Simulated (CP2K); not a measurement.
# Core excitations of methyl isocyanide at the N K edge

Methyl isocyanide (C₂H₃N) as a free molecule: its N 1s excitations, computed by linear-response time-dependent DFT in CP2K (PBE with 45 % exact exchange, aug-cc-pVTZ basis) at a relaxed geometry; the core level is corrected by the GW2X method. Each line is drawn as a Gaussian of 0.6 eV full width. The dashed line marks the ionisation threshold.

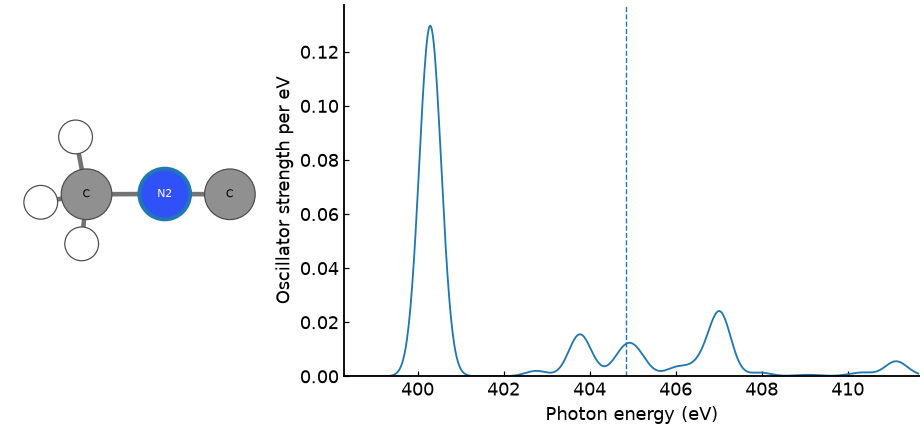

The first maximum lies at 400.3 eV, 4.5 eV below the threshold at 404.8 eV. N 1s lines computed in this way usually lie within about 1 eV of measured ones; vibrations are left out. Lines above the threshold stand for a continuum and depend on the basis set.

The run (CP2K, core-level spectrum, PBEh(45%), all-electron, C2H3N, 6 atoms, basis aug-cc-pVTZ) took 20 s on 2 threads of Arm Neoverse V2, shared host.
